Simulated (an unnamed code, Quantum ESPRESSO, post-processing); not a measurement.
# Charging Cd(0001), 4 layers, part 4 of 5

Wanted: the capacitance of Cd(0001), 4 layers by the effective screening medium.

Quantum ESPRESSO 7.5; plane-wave DFT, PBE, GBRV ultrasoft pseudopotentials; geometry by the unnamed code with PAW datasets.

So far. Step 8 (Self-consistent run: charge 0.0461 e): The electrode's potential over the Fermi level goes from 6.047 to 8.463 eV, the far face's from 3.741 to 3.759 eV. Step 8 (Self-consistent run: charge 0.0461 e): Gauss's law asks for a slope of 180.95 q/A = 1.085 eV/Å in the gap; the run gives 1.084.

## (9) Potential against charge, and the capacitance

Read from the output:

| Quantity | Value |
| --- | --- |
| mean capacitance (straight-line fit) | 2.041 μF/cm² |
| effective gap ε₀/C | 4.337 Å |

Electrode's potential less the Fermi level against charge of the slab:

| charge of the slab (1e13 e/cm²) | electrode's potential less the Fermi level (eV) |
| --- | --- |
| -3.00 | 1.41 |
| -1.50 | 2.53 |
| 0.00 | 3.68 |
| 1.50 | 4.85 |
| 3.00 | 6.05 |
| 5.99 | 8.46 |

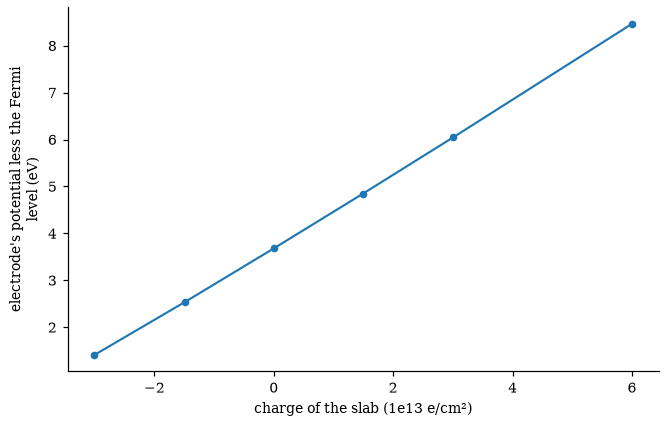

Electrode's potential less the Fermi level, plotted against charge of the slab.

Differential capacitance against charge of the slab:

| charge of the slab (1e13 e/cm²) | differential capacitance (μF/cm²) |
| --- | --- |
| -2.25 | 2.15 |
| -0.75 | 2.09 |
| 0.75 | 2.05 |
| 2.25 | 2.02 |
| 4.50 | 1.98 |

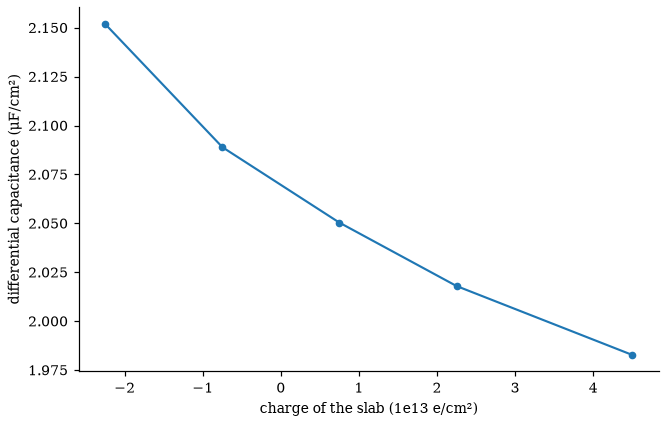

Differential capacitance, plotted against charge of the slab.

## (10) SCF with pw.x: constant Fermi level -4.0 eV

GC-SCF turns the question round: the Fermi level is set (gcscf_mu, against the electrode) and the charge is found.

The input, mu0.in:

```
&control
  prefix = 'mu0'
  outdir = './out'
  pseudo_dir = './pseudo'
  calculation = 'scf'
  tprnfor = .true.
/
&system
  ibrav = 0
  nat = 4
  ntyp = 1
  ecutwfc = 40
  ecutrho = 200
  occupations = 'smearing'
  smearing = 'mv'
  degauss = 0.02
  assume_isolated = 'esm'
  esm_bc = 'bc3'
  lgcscf = .true.
  gcscf_mu = -4.0
  gcscf_conv_thr = 0.001
/
&electrons
  conv_thr = 1e-09
  mixing_beta = 0.2
  electron_maxstep = 160
  mixing_mode = 'TF'
  diagonalization = 'rmm-davidson'
  diago_rmm_conv = .false.
  diago_full_acc = .true.
/
ATOMIC_SPECIES
  Cd  112.4140  cd_pbe_v1.uspp.F.UPF
CELL_PARAMETERS angstrom
  2.98000000001292 0.00000000000000 0.00000000000000
  1.49000000000646 2.58075570328881 0.00000000000000
  0.00000000000000 0.00000000000000 23.43042000000000
ATOMIC_POSITIONS crystal
  Cd  0.666666666667 0.666666666667 -0.119897299412
  Cd  0.000000000000 0.000000000000 0.000038237388
  Cd  0.666666666667 0.666666666667 0.124319361940
  Cd  -0.000000000000 0.000000000000 0.247935977336
K_POINTS automatic
  12 12 1 0 0 0
```

Run with:

```bash
$ OMP_NUM_THREADS=1 mpirun -n 4 pw.x -nk 4 -in mu0.in > mu0.out
```

Log:

```text
[banner, memory and clock lines left out]
Program PWSCF v.7.5 starts
[citation notice left out]

[...]
Message from routine iosys:
[...]
Message from routine setup:
[...]
bravais-lattice index     =            0
     lattice parameter (alat)  =       5.6314  a.u.
     unit-cell volume          =    1216.0175 (a.u.)^3
     number of atoms/cell      =            4
     number of atomic types    =            1
     number of electrons       =        48.00
     number of Kohn-Sham states=           29
     kinetic-energy cutoff     =      40.0000  Ry
     charge density cutoff     =     200.0000  Ry
     scf convergence threshold =      1.0E-09
     mixing beta               =       0.2000
     number of iterations used =            8  TF        mixing
     Exchange-correlation= SLA  PW   PBE  PBE
                           (   1   4   3   4   0   0   0)

     Effective Screening Medium Method
     Boundary Conditions: Vacuum-Slab-Metal
     total charge in unit cell        =   0.0000
     grid points for fit at edges     =        4

     >>>>> Grand-Canonical SCF is activated <<<<<
     Initial Total Charge  =     0.000000 e
     Target Fermi Energy   =    -4.000000 eV
     Thr. of Fermi Energy  =     0.001000 eV
     Wave-shift of Kerker  =     0.400000 bohr^-1
     Wave-shift of Hartree =     1.500000 bohr^-1
     Mixing Rate of Fermi  =     0.050000

[...]
PseudoPot. # 1 for Cd read from file:
     ./pseudo/cd_pbe_v1.uspp.F.UPF
     Pseudo is Ultrasoft + core correction, Zval = 12.0
     Generated by new atomic code, or converted to UPF format
     Using radial grid of  889 points,  6 beta functions with:
                l(1) =   0
                l(2) =   0
                l(3) =   1
                l(4) =   1
                l(5) =   2
                l(6) =   2
     Q(r) pseudized with  6 coefficients,  rinner =    1.000   1.000   1.000
                                                       1.000   1.000

     atomic species   valence    mass     pseudopotential
     Cd               12.00   112.41400     Cd( 1.00)

      6 Sym. Ops. (no inversion) found

[...]
number of k points=    19  Marzari-Vanderbilt smearing, width (Ry)=  0.0200
[...]
Dense  grid:    58075 G-vectors     FFT dimensions: (  25,  25, 200)

     Smooth grid:    41555 G-vectors     FFT dimensions: (  24,  24, 180)

     Check: negative core charge=   -0.000001

     Initial potential from superposition of free atoms

     starting charge      45.9998, renormalised to      48.0000

     negative rho (up, down):  9.078E-02 0.000E+00
     Starting wfcs are   36 randomized atomic wfcs

     Self-consistent Calculation

     iteration #  1     ecut=    40.00 Ry     beta= 0.20
     Davidson diagonalization with overlap
     ethr =  1.00E-05,  avg # of iterations = 58.5

     negative rho (up, down):  8.711E-02 0.000E+00

     total energy              =    -458.98615104 Ry
     estimated scf accuracy    <       0.32106229 Ry

     total charge of GC-SCF    =       0.00136444 e
     the Fermi energy          =      -2.24008256 eV
                        (error :       1.75991744 eV)

     iteration #  2     ecut=    40.00 Ry     beta= 0.20
[...]
negative rho (up, down):  8.233E-02 0.000E+00

[...]
total energy              =    -458.80497330 Ry
     estimated scf accuracy    <       0.16281690 Ry

     total charge of GC-SCF    =       0.00479461 e
     the Fermi energy          =      -2.72434729 eV
                        (error :       1.27565271 eV)

     iteration #  3     ecut=    40.00 Ry     beta= 0.20
     RMM-DIIS diagonalization
[...]
negative rho (up, down):  9.053E-02 0.000E+00

[...]
total energy              =    -458.88399477 Ry
     estimated scf accuracy    <       0.00808644 Ry

     total charge of GC-SCF    =       0.00504833 e
     the Fermi energy          =      -3.70680840 eV
                        (error :       0.29319160 eV)

     iteration #  4     ecut=    40.00 Ry     beta= 0.20
     RMM-DIIS diagonalization
[...]
negative rho (up, down):  9.472E-02 0.000E+00

[...]
total energy              =    -458.87703196 Ry
     estimated scf accuracy    <       0.00827930 Ry

     total charge of GC-SCF    =       0.00729514 e
     the Fermi energy          =      -3.47564599 eV
                        (error :       0.52435401 eV)

     iteration #  5     ecut=    40.00 Ry     beta= 0.20
[...]
negative rho (up, down):  9.464E-02 0.000E+00

[...]
total energy              =    -458.88204505 Ry
     estimated scf accuracy    <       0.00028325 Ry

     total charge of GC-SCF    =       0.00720061 e
     the Fermi energy          =      -4.06862615 eV
                        (error :       0.06862615 eV)

     iteration #  6     ecut=    40.00 Ry     beta= 0.20
     RMM-DIIS diagonalization
[...]
negative rho (up, down):  9.377E-02 0.000E+00

[...]
total energy              =    -458.88208392 Ry
     estimated scf accuracy    <       0.00027957 Ry

     total charge of GC-SCF    =       0.00679881 e
     the Fermi energy          =      -4.09427631 eV
                        (error :       0.09427631 eV)

[...]
iteration # 24     ecut=    40.00 Ry     beta= 0.20
     RMM-DIIS diagonalization
[...]
negative rho (up, down):  8.892E-02 0.000E+00

[...]
total energy              =    -458.88428252 Ry
     estimated scf accuracy    <          5.1E-09 Ry

     total charge of GC-SCF    =       0.00323595 e
     the Fermi energy          =      -4.00067151 eV
                        (error :       0.00067151 eV)

     iteration # 25     ecut=    40.00 Ry     beta= 0.20
[...]
negative rho (up, down):  8.888E-02 0.000E+00

[...]
total energy              =    -458.88420588 Ry
     estimated scf accuracy    <          3.6E-09 Ry

     total charge of GC-SCF    =       0.00321233 e
     the Fermi energy          =      -4.00022544 eV
                        (error :       0.00022544 eV)

     iteration # 26     ecut=    40.00 Ry     beta= 0.20
     RMM-DIIS diagonalization
[...]
negative rho (up, down):  8.884E-02 0.000E+00

[...]
total energy              =    -458.88411840 Ry
     estimated scf accuracy    <          2.0E-09 Ry

     total charge of GC-SCF    =       0.00317376 e
     the Fermi energy          =      -4.00018253 eV
                        (error :       0.00018253 eV)

     iteration # 27     ecut=    40.00 Ry     beta= 0.20
     RMM-DIIS diagonalization
[...]
negative rho (up, down):  8.884E-02 0.000E+00

[...]
End of self-consistent calculation

          k = 0.0000 0.0000 0.0000 (  5201 PWs)   bands (ev):

   -13.8461 -13.7555 -13.6643 -13.6354 -13.2672 -13.2672 -13.2222 -13.2222
   -13.1646 -13.1646 -13.1346 -13.1346 -12.6868 -12.6868 -12.5959 -12.5959
   -12.5120 -12.5120 -12.4867 -12.4867 -12.4857 -11.6725 -10.2665  -8.5124
    -6.1661  -3.8036  -1.5292  -0.5276  -0.4273

          k = 0.0000 0.0962 0.0000 (  5205 PWs)   bands (ev):

   -13.7754 -13.6848 -13.5943 -13.5673 -13.2929 -13.2484 -13.2050 -13.1902
   -13.1605 -13.1602 -13.1032 -13.0729 -12.7533 -12.7045 -12.6892 -12.6084
   -12.6083 -12.5771 -12.5184 -12.4908 -12.2950 -11.4880 -10.0961  -8.3767
    -5.9301  -3.6208  -1.3725  -0.3677  -0.2681

[...]
the Fermi energy is    -3.9998 ev

!    total energy              =    -458.88409053 Ry
     estimated scf accuracy    <          9.4E-10 Ry

!    total charge of GC-SCF    =       0.00318093 e
     smearing contrib. (-TS)   =      -0.00013244 Ry
     internal energy E=F+TS    =    -458.88395809 Ry

     The total energy is F=E-TS. E is the sum of the following terms:
     one-electron contribution =  -33406.30213233 Ry
     hartree contribution      =   16724.54090585 Ry
     xc contribution           =    -157.42738694 Ry
     ewald contribution        =   16380.30559051 Ry
     pot.stat. contrib. (-muN) =      -0.00093518 Ry

     convergence has been achieved in  27 iterations

     negative rho (up, down):  8.884E-02 0.000E+00

     Forces acting on atoms (cartesian axes, Ry/au):

     atom    1 type  1   force =     0.00000000    0.00000000   -0.00409177
     atom    2 type  1   force =     0.00000000    0.00000000    0.00361650
     atom    3 type  1   force =     0.00000000    0.00000000    0.00005110
     atom    4 type  1   force =     0.00000000    0.00000000    0.00019825

     Total force =     0.005465     Total SCF correction =     0.000779
     SCF correction compared to forces is large: reduce conv_thr to get better values

[...]
```

Numbers from this step:

```
Fermi energy                                                   : -4.000 eV
charge found by GC-SCF                                         : 0.003181 e
vacuum line at the lower end of the cell, over the Fermi level : 3.718 eV
slope of the potential above                                   : 0.07501 eV/Å
vacuum line at the upper end of the cell, over the Fermi level : 4.000 eV
```

The potential energy, planar mean oscillates, so the rows of the table below give means over windows of 1 Å about each position, cut where the curve ends. Its maxima inside the range that stand out by 2 % of the span (Å: eV): -1.4: 1.12, 1.4: 1.43, 4.3: 1.43. Its minima: -2.8: -14.1, 0.0: -14.2, 2.9: -14.1, 5.9: -14.0.

Electrostatic potential energy of an electron; zero at the Fermi level. The potential energy, planar mean by z; means over each step:

| z (Å) | potential energy, planar mean (eV) |
| --- | --- |
| -11 | 3.72 |
| -10 | 3.72 |
| -9 | 3.72 |
| -8 | 3.72 |
| -7 | 3.72 |
| -6 | 3.70 |
| -5 | 3.46 |
| -4 | 0.376 |
| -3 | -11.6 |
| -2 | -4.37 |
| -1 | -2.09 |
| 0 | -12.3 |
| 1 | -2.02 |
| 2 | -2.98 |
| 3 | -12.2 |
| 4 | -1.08 |
| 5 | -4.27 |
| 6 | -11.5 |
| 7 | 0.345 |
| 8 | 3.48 |
| 9 | 3.78 |
| 10 | 3.87 |
| 11 | 3.95 |

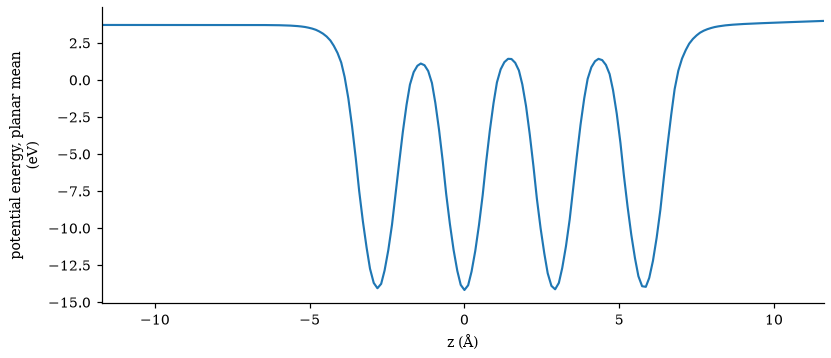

Potential energy, planar mean, plotted against z.

Gauss's law asks for a slope of 180.95 q/A = 0.075 eV/Å in the gap; the run gives 0.075.

## (11) Self-consistent run: constant Fermi level -6.0 eV

mu1.in, as its differences from the input of step 10:

```diff
@@ -1,3 +1,3 @@
 &control
-  prefix = 'mu0'
+  prefix = 'mu1'
   outdir = './out'
@@ -19,3 +19,3 @@
   lgcscf = .true.
-  gcscf_mu = -4.0
+  gcscf_mu = -6.0
   gcscf_conv_thr = 0.001
```

Run with:

```bash
$ OMP_NUM_THREADS=1 mpirun -n 4 pw.x -nk 4 -in mu1.in > mu1.out
```

Log:

```text
[banner, memory and clock lines left out]
Program PWSCF v.7.5 starts
[...]
Message from routine iosys:
[...]
Message from routine setup:
[...]
number of electrons       =        48.00
     number of Kohn-Sham states=           29
     kinetic-energy cutoff     =      40.0000  Ry
     charge density cutoff     =     200.0000  Ry
[...]
number of k points=    19  Marzari-Vanderbilt smearing, width (Ry)=  0.0200
[...]
Dense  grid:    58075 G-vectors     FFT dimensions: (  25,  25, 200)
[...]
negative rho (up, down):  9.078E-02 0.000E+00
     Starting wfcs are   36 randomized atomic wfcs
[...]
negative rho (up, down):  8.708E-02 0.000E+00
[...]
estimated scf accuracy    <       0.32193519 Ry
[...]
the Fermi energy          =      -2.34008256 eV
[...]
negative rho (up, down):  8.211E-02 0.000E+00
[...]
estimated scf accuracy    <       0.16275499 Ry
[...]
the Fermi energy          =      -3.01097664 eV
[...]
negative rho (up, down):  8.938E-02 0.000E+00
[...]
estimated scf accuracy    <       0.00833916 Ry
[...]
the Fermi energy          =      -4.54339397 eV
[...]
negative rho (up, down):  9.364E-02 0.000E+00
[...]
estimated scf accuracy    <       0.00664123 Ry
[...]
the Fermi energy          =      -4.55165160 eV
[...]
negative rho (up, down):  9.384E-02 0.000E+00
[...]
estimated scf accuracy    <       0.00043247 Ry
[...]
the Fermi energy          =      -5.71551597 eV
[...]
negative rho (up, down):  9.310E-02 0.000E+00
[...]
estimated scf accuracy    <       0.00013602 Ry
[...]
the Fermi energy          =      -5.72708328 eV
[...]
negative rho (up, down):  9.221E-02 0.000E+00
[...]
estimated scf accuracy    <       0.00012422 Ry
[...]
the Fermi energy          =      -5.68976927 eV
[...]
negative rho (up, down):  9.159E-02 0.000E+00
[...]
estimated scf accuracy    <       0.00001909 Ry
[...]
the Fermi energy          =      -5.87120959 eV
[...]
negative rho (up, down):  9.143E-02 0.000E+00
[...]
estimated scf accuracy    <       0.00000644 Ry
[...]
the Fermi energy          =      -5.91355440 eV
[...]
negative rho (up, down):  9.102E-02 0.000E+00
[...]
estimated scf accuracy    <       0.00001090 Ry
[...]
the Fermi energy          =      -5.98499992 eV
[...]
negative rho (up, down):  9.093E-02 0.000E+00
[...]
estimated scf accuracy    <       0.00000180 Ry
[...]
the Fermi energy          =      -6.00011012 eV
[...]
negative rho (up, down):  9.025E-02 0.000E+00
[...]
estimated scf accuracy    <       0.00000150 Ry
[...]
the Fermi energy          =      -6.00304965 eV
[...]
negative rho (up, down):  9.020E-02 0.000E+00
[...]
estimated scf accuracy    <       0.00000078 Ry
[...]
the Fermi energy          =      -6.00102039 eV
[...]
negative rho (up, down):  9.000E-02 0.000E+00
[...]
estimated scf accuracy    <       0.00000044 Ry
[...]
the Fermi energy          =      -6.00266635 eV
[...]
negative rho (up, down):  8.957E-02 0.000E+00
[...]
estimated scf accuracy    <       0.00000021 Ry
[...]
the Fermi energy          =      -5.99770775 eV
[...]
negative rho (up, down):  8.952E-02 0.000E+00
[...]
estimated scf accuracy    <       0.00000012 Ry
[...]
the Fermi energy          =      -5.99244889 eV
[...]
negative rho (up, down):  8.934E-02 0.000E+00
[...]
estimated scf accuracy    <       0.00000006 Ry
[...]
the Fermi energy          =      -5.99259938 eV
[...]
negative rho (up, down):  8.930E-02 0.000E+00
[...]
estimated scf accuracy    <       0.00000004 Ry
[...]
the Fermi energy          =      -5.99101641 eV
[...]
negative rho (up, down):  8.912E-02 0.000E+00
[...]
estimated scf accuracy    <       0.00000004 Ry
[...]
the Fermi energy          =      -5.99223817 eV
[...]
negative rho (up, down):  8.901E-02 0.000E+00
[...]
estimated scf accuracy    <       0.00000002 Ry
[...]
the Fermi energy          =      -5.99355163 eV
[...]
negative rho (up, down):  8.902E-02 0.000E+00
[...]
estimated scf accuracy    <       0.00000003 Ry
[...]
the Fermi energy          =      -5.99624691 eV
[...]
negative rho (up, down):  8.894E-02 0.000E+00
[...]
estimated scf accuracy    <          7.3E-09 Ry
[...]
the Fermi energy          =      -5.99575385 eV
[...]
negative rho (up, down):  8.892E-02 0.000E+00
[...]
estimated scf accuracy    <          5.2E-09 Ry
[...]
the Fermi energy          =      -5.99888865 eV
[...]
negative rho (up, down):  8.890E-02 0.000E+00
[...]
estimated scf accuracy    <          2.2E-09 Ry
[...]
the Fermi energy          =      -5.99976537 eV
[...]
negative rho (up, down):  8.890E-02 0.000E+00
[...]
estimated scf accuracy    <          1.1E-09 Ry
[...]
the Fermi energy          =      -6.00003164 eV
[...]
negative rho (up, down):  8.884E-02 0.000E+00
[...]
the Fermi energy is    -6.0007 ev
!    total energy              =    -458.88591323 Ry
     estimated scf accuracy    <          8.1E-10 Ry
!    total charge of GC-SCF    =       0.02264647 e
     smearing contrib. (-TS)   =      -0.00011365 Ry
     internal energy E=F+TS    =    -458.88579959 Ry
[...]
one-electron contribution =  -33399.30472782 Ry
     hartree contribution      =   16717.54323130 Ry
     xc contribution           =    -157.41990667 Ry
     ewald contribution        =   16380.30559051 Ry
[...]
convergence has been achieved in  26 iterations
     negative rho (up, down):  8.884E-02 0.000E+00
[...]
Total force =     0.005331     Total SCF correction =     0.000112
[...]
```

Numbers from this step:

- Fermi energy: -6.001 eV
- charge found by GC-SCF: 0.02265 e
- vacuum line at the lower end of the cell, over the Fermi level: 3.741 eV
- slope of the potential above: 0.5324 eV/Å
- vacuum line at the upper end of the cell, over the Fermi level: 6.000 eV

Gauss's law asks for a slope of 180.95 q/A = 0.533 eV/Å in the gap; the run gives 0.532.

(Continued in part 5 of 5.)

[Logs are printed without paths, hosts, clocks, repeated set-up lines and the standing remarks that a program may print on its own settings, such as how far it seeks lower states.]

[Hosts, paths, dates, database ids (printed as entryN), source tags and the programs' standing remarks are cut or masked in the printed files.]

[Maps of the electrostatic potential energy from the unnamed code leave out the sawtooth potential of an applied field or a dipole correction, so their vacuum need not be flat; planar profiles and work functions include it.]
